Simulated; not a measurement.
# Bi: a trial structure relaxed, part 2 of 2

Where does this trial cell of Bi go when cell and atoms are let free?

DFT PBE, scalar-relativistic, plane waves, PAW. The steps go on from the part before.

## (4) Final relaxation

The end of the coarse run is made exact in the group found at a tolerance of 0.06 Å and reduced to its primitive cell.

Input file input.yaml:

```yaml
crystal:
  lattice:
    - [3.4664818853, 0.0, 0.0]
    - [-1.7332409426, 3.0020613744, 0.0]
    - [0.0, 0.0, 6.7578649648]
  atoms:
    - { symbol: Bi, position: [0.0, 0.0, 0.2761480919] }
    - { symbol: Bi, position: [0.0, 0.0, 0.7238519081] }
basis:
  ecutwfc: 420
kpoints:
  mp_grid: { grid: [18, 18, 8] }
hamiltonian:
  xc: pbe
scf:
  occupations: { method: gaussian, width: 0.1 }
output:
  forces: true
  stress: true
  eigenvalues: true
  write_density: true
  write_potential: true
  elf: true
  volumetric_format: npy
relax:
  adjacent_minimum: "off"
  f_tol: 0.01
  max_steps: 80
  cell: { stress_tol: 0.05 }
```

Launch:

```sh
> dft run input.yaml --threads 1 --pin off --max-ram 2560MiB --backend cpu --events-out ev --progress --plain --runs-dir out
```

Log:

```text
Warning: RAYON_NUM_THREADS=1 ignored (pool sized by the plan → 1); use --threads N
Engine: dft, x86_64-unknown-linux-gnu
Pseudopotentials: kind: paw
Pseudopotential: Bi, paw, valence charge 15, recommended cutoff 420 eV (normal), Bi.paw
Functional definition: PBE
  parameter kappa = 0.804
  parameter beta = 0.06672455060314922
  exchange = pbe_x(kappa = kappa, mu = beta*pi^2/3)
  correlation = pbe_c(beta = beta)
Crystal: 2 atoms, lattice volume = 70.326 Å³
Basis set: ecut = 420 eV, 1361 PW (Γ), exchange–correlation on 48×48×96 points (8 copies of the dense FFT grid, shifted against one another)
Bands: 19, of which v1, the nominal top of the filled ones, is band 15 counted from 1 (14 counted from 0)
Symmetry: 24 space group operations
Space group: P6/mmm (ITA 191), of the structure as read, at distance tolerance 4.1e-5 Å
k-points: 185 of 2592
Non-local potential: Bi, projectors of the file, l = 0: 2, l = 1: 2, l = 2: 2, l = 3: 2
PAW form: soft (Blöchl's): semilocal exchange-correlation on the pseudo side does not see the compensation charge
PAW one-centre angular grid: Bi, 590 points (default); XC on 64 Gauss nodes
Initial density: superposition of atomic densities (neutral atoms: chi_scale 0, normalization atom), corrected by the library's trained network
Initial wavefunctions: pseudopotential atomic-orbital guess
Functional: x = pbe(κ = 0.804, μ = 0.2195149727645171), c = pbe(β = 0.06672455060314922)
SCF iter   1: F=—  HF=-24792.928367 eV  |F-HF|=—  |Δ(HF+E_count)|=         —  Δρ=2.45e-3  dr2=8.06e-3  ethr=1.77e-3  ⟨swp⟩=5.9  Hψ=17113  notcnv=0
preconditioner: auto → Kerker (q_TF=auto, 2.367 Å⁻¹)  [metal: Δε(μ)=0.032 eV  Ē_g=20.281 eV  σ=0.100 eV  W_gap=0.18  n_scr=22 (ndim 8)  ℏωp=24.3 eV  f_vac=0.000  D(μ)=0.91/eV (n_scr^D=2)]
SCF iter   2: F=—  HF=-24792.925594 eV  |F-HF|=—  |Δ(HF+E_count)|=   2.77e-3  Δρ=1.62e-3  dr2=3.82e-3  ethr=2.69e-5  ⟨swp⟩=1.8  Hψ=6453  notcnv=0
SCF iter   3: F=—  HF=-24792.924273 eV  |F-HF|=—  |Δ(HF+E_count)|=   1.32e-3  Δρ=5.21e-4  dr2=1.84e-4  ethr=1.27e-5  ⟨swp⟩=2.0  Hψ=4382  notcnv=0
SCF iter   4: F=—  HF=-24792.924224 eV  |F-HF|=—  |Δ(HF+E_count)|=   4.91e-5  Δρ=2.61e-4  dr2=4.67e-5  ethr=6.14e-7  ⟨swp⟩=2.7  Hψ=6386  notcnv=0
SCF iter   5: F=—  HF=-24792.924249 eV  |F-HF|=—  |Δ(HF+E_count)|=   2.49e-5  Δρ=1.19e-4  dr2=8.32e-6  ethr=1.56e-7  ⟨swp⟩=2.0  Hψ=6232  notcnv=0
SCF iter   6: F=—  HF=-24792.924246 eV  |F-HF|=—  |Δ(HF+E_count)|=   3.00e-6  Δρ=3.72e-5  dr2=1.12e-6  ethr=2.77e-8  ⟨swp⟩=2.9  Hψ=6470  notcnv=0
SCF iter   7: F=-24792.924246 eV  HF=-24792.924246 eV  |F-HF|=2.26e-8  |Δ(HF+E_count)|=   3.83e-7  Δρ=4.56e-6  dr2=4.84e-8  ethr=3.33e-10  ⟨swp⟩=8.8  Hψ=26873  notcnv=0
SCF 1 converged in 7 iterations: F = -24792.924246 eV  dr2 = 4.84e-8
relax step   1: F+E_penalty+E_count = -24792.92424584 eV  Δ(F+E_penalty+E_count) = +0.000e0 eV  max|allowed force component| = 4.175e-1 eV/Å  Δτ_max = 0.0000 Å  P = +0.275 GPa  Ω = 70.326 Å³  (7 SCF iters, dr2 threshold 1.00e-7 eV, accepted)
Crystal: 2 atoms, lattice volume = 69.851 Å³
Basis set: ecut = 420 eV, 1355 PW (Γ), exchange–correlation on 48×48×96 points (8 copies of the dense FFT grid, shifted against one another)
Initial density: handed on by an earlier stage of this run
Initial wavefunctions: those handed on with the density
iter 1 solved again at ethr=2.30e-5 eV; its pass at ethr=3.10e-3 eV (dr2=6.91e-3 eV) is discarded
SCF iter   1: F=—  HF=-24792.957390 eV  |F-HF|=—  |Δ(HF+E_count)|=         —  Δρ=3.37e-3  dr2=6.65e-3  ethr=2.30e-5  ⟨swp⟩=1.6  Hψ=21535  notcnv=0
preconditioner: auto → Kerker (q_TF=auto, 2.370 Å⁻¹)  [metal: Δε(μ)=0.028 eV  Ē_g=20.226 eV  σ=0.100 eV  W_gap=0.16  n_scr=22 (ndim 8)  ℏωp=24.3 eV  f_vac=0.000  D(μ)=1.00/eV (n_scr^D=2)]
SCF iter   2: F=—  HF=-24792.957041 eV  |F-HF|=—  |Δ(HF+E_count)|=   3.49e-4  Δρ=2.10e-3  dr2=3.22e-3  ethr=2.22e-5  ⟨swp⟩=1.0  Hψ=3515  notcnv=0
SCF iter   3: F=—  HF=-24792.956912 eV  |F-HF|=—  |Δ(HF+E_count)|=   1.29e-4  Δρ=3.59e-4  dr2=5.06e-4  ethr=1.07e-5  ⟨swp⟩=2.4  Hψ=5464  notcnv=0
SCF iter   4: F=—  HF=-24792.956853 eV  |F-HF|=—  |Δ(HF+E_count)|=   5.90e-5  Δρ=1.31e-4  dr2=6.33e-5  ethr=1.69e-6  ⟨swp⟩=1.9  Hψ=3938  notcnv=0
SCF iter   5: F=—  HF=-24792.956849 eV  |F-HF|=—  |Δ(HF+E_count)|=   3.41e-6  Δρ=4.61e-5  dr2=4.64e-6  ethr=2.11e-7  ⟨swp⟩=2.0  Hψ=3957  notcnv=0
SCF iter   6: F=—  HF=-24792.956849 eV  |F-HF|=—  |Δ(HF+E_count)|=   3.67e-8  Δρ=1.67e-5  dr2=3.25e-7  ethr=1.55e-8  ⟨swp⟩=2.0  Hψ=4055  notcnv=0
SCF iter   7: F=-24792.956849 eV  HF=-24792.956849 eV  |F-HF|=2.13e-9  |Δ(HF+E_count)|=   1.14e-8  Δρ=4.11e-6  dr2=1.54e-8  ethr=6.67e-10  ⟨swp⟩=10.9  Hψ=27082  notcnv=0
SCF 2 converged in 7 iterations: F = -24792.956849 eV  dr2 = 1.54e-8
relax step   2: F+E_penalty+E_count = -24792.95684927 eV  Δ(F+E_penalty+E_count) = -3.260e-2 eV  max|allowed force component| = 3.994e-2 eV/Å  Δτ_max = 0.0816 Å  P = -0.868 GPa  Ω = 69.851 Å³  energy of the carried Pulay correction = +8.840e-5 eV  (7 SCF iters, dr2 threshold 2.00e-7 eV, accepted)
Crystal: 2 atoms, lattice volume = 65.685 Å³
Basis set: ecut = 420 eV, 1295 PW (Γ), exchange–correlation on 48×48×96 points (8 copies of the dense FFT grid, shifted against one another)
iter 1 solved again at ethr=1.68e-5 eV; its pass at ethr=3.10e-3 eV (dr2=5.03e-3 eV) is discarded
SCF iter   1: F=—  HF=-24792.972726 eV  |F-HF|=—  |Δ(HF+E_count)|=         —  Δρ=2.73e-3  dr2=4.92e-3  ethr=1.68e-5  ⟨swp⟩=2.9  Hψ=23603  notcnv=0
preconditioner: auto → Kerker (q_TF=auto, 2.394 Å⁻¹)  [metal: Δε(μ)=0.026 eV  Ē_g=20.429 eV  σ=0.100 eV  W_gap=0.15  n_scr=22 (ndim 8)  ℏωp=25.1 eV  f_vac=0.000  D(μ)=0.91/eV (n_scr^D=2)]
SCF iter   2: F=—  HF=-24792.972663 eV  |F-HF|=—  |Δ(HF+E_count)|=   6.31e-5  Δρ=1.73e-3  dr2=2.76e-3  ethr=1.64e-5  ⟨swp⟩=1.0  Hψ=3515  notcnv=0
SCF iter   3: F=—  HF=-24792.972520 eV  |F-HF|=—  |Δ(HF+E_count)|=   1.43e-4  Δρ=3.09e-4  dr2=3.19e-4  ethr=9.22e-6  ⟨swp⟩=1.9  Hψ=3809  notcnv=0
SCF iter   4: F=—  HF=-24792.972454 eV  |F-HF|=—  |Δ(HF+E_count)|=   6.56e-5  Δρ=1.51e-4  dr2=5.90e-5  ethr=1.06e-6  ⟨swp⟩=1.9  Hψ=3977  notcnv=0
SCF iter   5: F=—  HF=-24792.972444 eV  |F-HF|=—  |Δ(HF+E_count)|=   9.85e-6  Δρ=3.97e-5  dr2=2.17e-6  ethr=1.97e-7  ⟨swp⟩=2.8  Hψ=5928  notcnv=0
SCF iter   6: F=—  HF=-24792.972444 eV  |F-HF|=—  |Δ(HF+E_count)|=   6.87e-9  Δρ=2.14e-5  dr2=4.05e-7  ethr=7.24e-9  ⟨swp⟩=2.7  Hψ=6270  notcnv=0
SCF iter   7: F=-24792.972444 eV  HF=-24792.972444 eV  |F-HF|=3.56e-9  |Δ(HF+E_count)|=   6.44e-9  Δρ=3.50e-6  dr2=8.71e-9  ethr=6.67e-10  ⟨swp⟩=11.1  Hψ=27639  notcnv=0
SCF 3 converged in 7 iterations: F = -24792.972444 eV  dr2 = 8.71e-9
relax step   3: F+E_penalty+E_count = -24792.97244432 eV  Δ(F+E_penalty+E_count) = -1.560e-2 eV  max|allowed force component| = 6.273e-2 eV/Å  Δτ_max = 0.0718 Å  P = +1.483 GPa  Ω = 65.685 Å³  energy of the carried Pulay correction = +8.893e-4 eV  (7 SCF iters, dr2 threshold 2.00e-7 eV, accepted)
Crystal: 2 atoms, lattice volume = 67.306 Å³
Basis set: ecut = 420 eV, 1319 PW (Γ), exchange–correlation on 48×48×96 points (8 copies of the dense FFT grid, shifted against one another)
iter 1 solved again at ethr=3.93e-7 eV; its pass at ethr=3.10e-3 eV (dr2=1.18e-4 eV) is discarded
SCF iter   1: F=—  HF=-24792.980757 eV  |F-HF|=—  |Δ(HF+E_count)|=         —  Δρ=3.43e-4  dr2=9.24e-5  ethr=3.93e-7  ⟨swp⟩=3.0  Hψ=24148  notcnv=0
preconditioner: auto → Kerker (q_TF=auto, 2.385 Å⁻¹)  [metal: Δε(μ)=0.014 eV  Ē_g=20.353 eV  σ=0.100 eV  W_gap=0.08  n_scr=22 (ndim 8)  ℏωp=24.8 eV  f_vac=0.000  D(μ)=0.94/eV (n_scr^D=2)]
SCF iter   2: F=—  HF=-24792.980750 eV  |F-HF|=—  |Δ(HF+E_count)|=   6.88e-6  Δρ=2.31e-4  dr2=4.94e-5  ethr=3.08e-7  ⟨swp⟩=1.0  Hψ=3517  notcnv=0
SCF iter   3: F=—  HF=-24792.980748 eV  |F-HF|=—  |Δ(HF+E_count)|=   1.77e-6  Δρ=5.10e-5  dr2=3.79e-6  ethr=1.65e-7  ⟨swp⟩=1.3  Hψ=3612  notcnv=0
SCF iter   4: F=—  HF=-24792.980748 eV  |F-HF|=—  |Δ(HF+E_count)|=   1.25e-7  Δρ=1.50e-5  dr2=3.17e-7  ethr=1.26e-8  ⟨swp⟩=2.6  Hψ=5624  notcnv=0
SCF iter   5: F=-24792.980748 eV  HF=-24792.980748 eV  |F-HF|=3.46e-9  |Δ(HF+E_count)|=   2.64e-9  Δρ=5.31e-6  dr2=3.06e-8  ethr=6.67e-10  ⟨swp⟩=10.3  Hψ=26454  notcnv=0
SCF 4 converged in 5 iterations: F = -24792.980748 eV  dr2 = 3.06e-8
relax step   4: F+E_penalty+E_count = -24792.98074793 eV  Δ(F+E_penalty+E_count) = -8.304e-3 eV  max|allowed force component| = 5.872e-2 eV/Å  Δτ_max = 0.0051 Å  P = +0.203 GPa  Ω = 67.306 Å³  energy of the carried Pulay correction = +5.718e-4 eV  (5 SCF iters, dr2 threshold 2.00e-7 eV, accepted)
Crystal: 2 atoms, lattice volume = 67.508 Å³
iter 1 solved again at ethr=2.03e-6 eV; its pass at ethr=3.10e-3 eV (dr2=6.08e-4 eV) is discarded
SCF iter   1: F=—  HF=-24792.982833 eV  |F-HF|=—  |Δ(HF+E_count)|=         —  Δρ=1.02e-3  dr2=6.26e-4  ethr=2.03e-6  ⟨swp⟩=3.0  Hψ=21011  notcnv=0
preconditioner: auto → Kerker (q_TF=auto, 2.383 Å⁻¹)  [metal: Δε(μ)=0.070 eV  Ē_g=20.342 eV  σ=0.100 eV  W_gap=0.35  n_scr=22 (ndim 8)  ℏωp=24.8 eV  f_vac=0.000  D(μ)=0.81/eV (n_scr^D=2)]
SCF iter   2: F=—  HF=-24792.982844 eV  |F-HF|=—  |Δ(HF+E_count)|=   1.13e-5  Δρ=6.50e-4  dr2=3.50e-4  ethr=2.03e-6  ⟨swp⟩=1.0  Hψ=3516  notcnv=0
SCF iter   3: F=—  HF=-24792.982842 eV  |F-HF|=—  |Δ(HF+E_count)|=   1.95e-6  Δρ=1.05e-4  dr2=4.58e-5  ethr=1.17e-6  ⟨swp⟩=1.7  Hψ=3701  notcnv=0
SCF iter   4: F=—  HF=-24792.982825 eV  |F-HF|=—  |Δ(HF+E_count)|=   1.71e-5  Δρ=4.91e-5  dr2=7.22e-6  ethr=1.53e-7  ⟨swp⟩=1.9  Hψ=3904  notcnv=0
SCF iter   5: F=—  HF=-24792.982824 eV  |F-HF|=—  |Δ(HF+E_count)|=   1.07e-6  Δρ=1.50e-5  dr2=3.21e-7  ethr=2.41e-8  ⟨swp⟩=2.2  Hψ=4359  notcnv=0
SCF iter   6: F=-24792.982824 eV  HF=-24792.982824 eV  |F-HF|=3.67e-8  |Δ(HF+E_count)|=   4.15e-8  Δρ=9.48e-6  dr2=7.19e-8  ethr=6.67e-10  ⟨swp⟩=11.0  Hψ=28739  notcnv=0
SCF 5 converged in 6 iterations: F = -24792.982824 eV  dr2 = 7.19e-8
  Residual-converged pass: ⟨swp⟩=1.1  Hψ=4265  notcnv=0  max |occ|·‖R‖ = 7.1e-9 eV (tolerance 1.0e-8 eV)  dr2=7.19e-8  dr2_onsite=8.28e-9  max |Δocc| = 5.5e-10
relax step   5: F+E_penalty+E_count = -24792.98282374 eV  Δ(F+E_penalty+E_count) = -2.076e-3 eV  max|allowed force component| = 3.308e-3 eV/Å  Δτ_max = 0.0271 Å  P = -0.016 GPa  Ω = 67.508 Å³  energy of the carried Pulay correction = +5.329e-4 eV  (6 SCF iters, dr2 threshold 2.00e-7 eV, accepted)
Basis set: ecut = 420 eV, 1319 PW (Γ), exchange–correlation on 48×48×90 points (8 copies of the dense FFT grid, shifted against one another)
Initial wavefunctions: pseudopotential atomic-orbital guess (no wavefunctions were taken with the density)
iter 1 solved again at ethr=1.47e-7 eV; its pass at ethr=3.10e-3 eV (dr2=4.40e-5 eV) is discarded
SCF iter   1: F=—  HF=-24792.982271 eV  |F-HF|=—  |Δ(HF+E_count)|=         —  Δρ=5.72e-5  dr2=4.62e-7  ethr=1.47e-7  ⟨swp⟩=3.8  Hψ=26995  notcnv=0
preconditioner: auto → Kerker (q_TF=auto, 2.383 Å⁻¹)  [metal: Δε(μ)=0.066 eV  Ē_g=20.344 eV  σ=0.100 eV  W_gap=0.33  n_scr=22 (ndim 8)  ℏωp=24.8 eV  f_vac=0.000  D(μ)=0.81/eV (n_scr^D=2)]
SCF iter   2: F=—  HF=-24792.982268 eV  |F-HF|=—  |Δ(HF+E_count)|=   2.92e-6  Δρ=2.98e-5  dr2=1.28e-7  ethr=1.54e-9  ⟨swp⟩=2.9  Hψ=6524  notcnv=0
SCF iter   3: F=—  HF=-24792.982268 eV  |F-HF|=—  |Δ(HF+E_count)|=   8.66e-8  Δρ=3.28e-6  dr2=8.11e-9  ethr=4.26e-10  ⟨swp⟩=3.0  Hψ=6632  notcnv=0
SCF iter   4: F=—  HF=-24792.982268 eV  |F-HF|=—  |Δ(HF+E_count)|=  6.98e-10  Δρ=8.74e-7  dr2=2.07e-9  ethr=2.70e-11  ⟨swp⟩=2.0  Hψ=4255  notcnv=0
SCF iter   5: F=—  HF=-24792.982268 eV  |F-HF|=—  |Δ(HF+E_count)|=  2.22e-10  Δρ=2.54e-7  dr2=1.35e-10  ethr=6.90e-12  ⟨swp⟩=2.0  Hψ=3966  notcnv=0
SCF iter   6: F=-24792.982268 eV  HF=-24792.982268 eV  |F-HF|=1.46e-11  |Δ(HF+E_count)|=  2.55e-11  Δρ=6.57e-8  dr2=4.78e-12  ethr=1.00e-12  ⟨swp⟩=6.9  Hψ=17087  notcnv=0
SCF 6 converged in 6 iterations: F = -24792.982268 eV  dr2 = 4.78e-12
relax step   6: F+E_penalty+E_count = -24792.98226814 eV  Δ(F+E_penalty+E_count) = +5.556e-4 eV  max|allowed force component| = 3.301e-3 eV/Å  Δτ_max = 0.0000 Å  P = -0.015 GPa  Ω = 67.508 Å³  stress off target by 3.24e-2 GPa  SCF on the basis re-selected at this cell (its energy is not comparable with the rows above)  (6 SCF iters)
basis re-selected at this cell: Δ(F+E_penalty+E_count) = +5.556e-4 eV, ΔP = +0.002 GPa vs the last step (what re-selecting the basis moved, of the pressure what is left beyond the Pulay correction that the steps carried, after the strain that the cell walked since its last selection, with what the two solves' SCF thresholds leave and, on support functions, any second-order correction that the steps lacked; it is no measure of the basis error at this ecutwfc). The dense FFT grid was sized anew with the basis: this SCF ran on 24×24×45 points, the steps before it on 24×24×48, so part of this shift can come from that change (see relax.cell in the input reference). This SCF's stress stands 3.24e-2 GPa from its target on what of the cell is left free (relax.cell.stress_tol is 5.00e-2 GPa) and its largest allowed force component is 3.30e-3 eV/Å (relax.f_tol is 1.00e-2 eV/Å): within both
SCF converged after 6 iterations
Free energy (F): -24792.982268 eV
Harris-Foulkes:  -24792.982268 eV  (|F-HF|=1.46e-11)
Internal energy: -24792.978212 eV  (E = F + TS)
E sigma→0 (E₀):  -24792.980240 eV
Entropy (-TS):   -0.004056 eV (-2.028 meV/atom)
Fermi energy:    10.421777 eV
--- Per-component energies (eV) ---
  E_band       = -200.686119
  E_kinetic    = 603.538379
  E_local      = -2978.084742  (includes V_loc(G=0)·N_el)
  E_nonlocal   = 1119.446114
  E_hartree    = 957.201604
  E_xc         = -302.381694
  E_vxc        = -288.196249  (∫ρ·V_xc dr)
  E_paw        = -21325.992290  (= ΣΔE_a)
  E_vpaw       = -571.792002  (= ΣTr[D̂ρ^β])
  E_aug_tail   = -0.000867  (compensation charges beyond the density's cutoff)
  E_ewald      = -2866.704717
  E_smearing   = -0.004056  (= −TS)
  E_closure    = 0.000000  (closes the sum)
  Σ components = -24792.982268   (vs F -24792.982268, Δ=0.00e0)
--- Forces (eV/Å), atoms counted from 1 ---
  atom   1  Bi    -0.00000000     0.00000000    -0.00330073
  atom   2  Bi    -0.00000000     0.00000000     0.00330073
  max |Σ_I F_I| component: 1.13e-21 eV/Å
--- Stress (GPa, compression-positive) ---
       -0.005765       0.000000       0.000000
       -0.000000      -0.005765       0.000000
        0.000000       0.000000      -0.032380
  P = ⅓ Tr σ = -0.0146 GPa (-0.146 kbar)
--- Band table (eV; the first three rows and the last of 185) ---
  k-point 0: bands = ["-12.6107", "-12.5090", "-12.5090", "-12.5005", "-12.5005", "-12.4135", "-12.4135", "-12.3809", "-12.3441", "-12.3441", "-2.7274", "-1.0085", "5.4131", "13.0822", "14.7632", "14.7632", "16.5086", "16.5086", "16.9141"]
  k-point 1: bands = ["-12.6020", "-12.5087", "-12.5087", "-12.5008", "-12.5008", "-12.4109", "-12.4109", "-12.3896", "-12.3468", "-12.3468", "-2.6819", "-1.1097", "5.6382", "12.4080", "14.8158", "14.8158", "16.4207", "16.4207", "17.6171"]
  k-point 2: bands = ["-12.5770", "-12.5077", "-12.5077", "-12.5017", "-12.5017", "-12.4145", "-12.4034", "-12.4034", "-12.3543", "-12.3543", "-2.5469", "-1.3706", "6.2682", "11.0921", "14.9697", "14.9697", "16.1846", "16.1846", "18.6201"]
  k-point 184: bands = ["-12.4346", "-12.4346", "-12.4340", "-12.4340", "-12.4220", "-12.4220", "-12.4219", "-12.4219", "-12.3858", "-12.3839", "0.8351", "0.8436", "7.8530", "7.8530", "7.8593", "7.8593", "11.5080", "11.5231", "17.0889"]
--- Relaxed structure (5 steps of the walk, 5 accepted, 1 SCFs on fresh bases) ---
  F+E_penalty+E_count = -24792.98226814 eV   max|allowed force component| = 3.301e-3 eV/Å   (the final SCF, on the basis selected at the relaxed cell)
  cell:  # Å, volume = 67.5075 Å³
    - [3.434320656560284, -2.8599747599777446e-11, 0.0]
    - [-1.7171603282553742, 2.974208933337158, 0.0]
    - [0.0, 0.0, 6.609063694177346]
  atoms:
    - { symbol: Bi, position: [6.68266492641548e-37, 1.3365329853023737e-36, 0.250195640496699] }
    - { symbol: Bi, position: [-6.68266492641548e-37, -1.3365329853023737e-36, 0.7498043595033007] }
```

It took 2.8 min on 1 thread of Intel Xeon at 2.50GHz (Skylake/Cascade Lake), shared host; peak memory 0.52 GiB.

Step by step:

```csv
step,E - E(step 1) (eV/cell),largest force component (eV/Å),pressure (GPa),volume (Å³)
1,0.0000,0.4175,0.27,70.33
2,-0.0326,0.0399,-0.87,69.85
3,-0.0482,0.0627,1.48,65.68
4,-0.0565,0.0587,0.20,67.31
5,-0.0586,0.0033,-0.02,67.51
6,-0.0580,0.0033,-0.01,67.51
```

Step 1 is the start. Step 6 repeats the geometry before it on a plane-wave basis chosen anew for that cell, so its energy need not be comparable with the rows above.

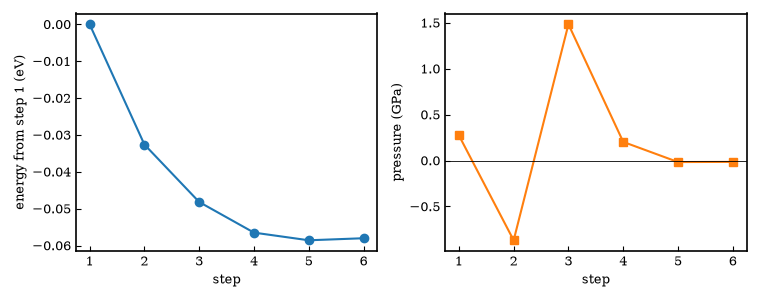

Energy and pressure along the relaxation.

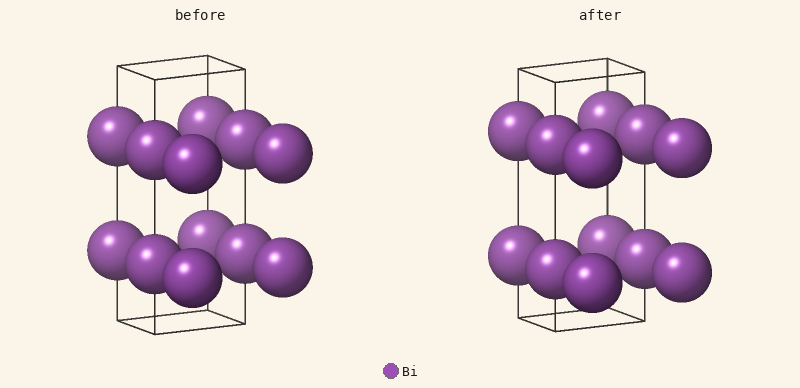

Before and after, at one scale.

|  | before | after | change |
| --- | --- | --- | --- |
| a (Å) | 3.466 | 3.434 | -0.9 % |
| b (Å) | 3.466 | 3.434 | -0.9 % |
| c (Å) | 6.758 | 6.609 | -2.2 % |
| volume (Å³/atom) | 35.16 | 33.75 | -4.0 % |
| shortest distance (Å) | 3.026 | 3.302 | +9.1 % |
| space group (0.01 Å) | P6/mmm | P6/mmm | same |

The run keeps the 24 symmetry operations of the start, so it could not have lowered the symmetry.

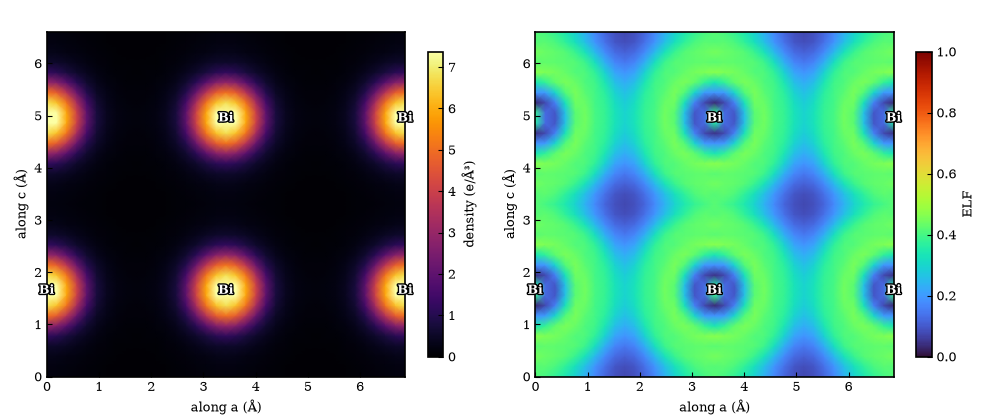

Density (left) and ELF (right) in a lattice plane of the grid's cell (edges 3.43 and 6.61 Å, at 0.000 of the third edge), which holds Bi. Only atoms in the plane are labelled. Both are smooth fields of the valence electrons: close to the nuclei they are not physical.

## (5) What came out

This closing draws on all 2 parts. Changes of volume or cell count from the first structure of part 1.

| quantity | value |
| --- | --- |
| symmetry at the end (tolerance 0.05 Å) | space group P6/mmm (No. 191) |
| conventional cell | a = 3.434 Å, b = 3.434 Å, c = 3.305 Å, α = 90.00°, β = 90.00°, γ = 120.00° |
| volume | 33.75 Å³/atom |
| energy over the standard state | +0.06 eV/atom |
| gap on the mesh | none (metal) |

The space group P6/mmm (No. 191) is kept, and the volume per atom shrinks by 8.5 % from the first guess. It lies above the element's standard state, so it is metastable at best. No finished test with a distortion of lower symmetry is shown, so the end may be a saddle point. The runs treat Bi without spin-orbit coupling.
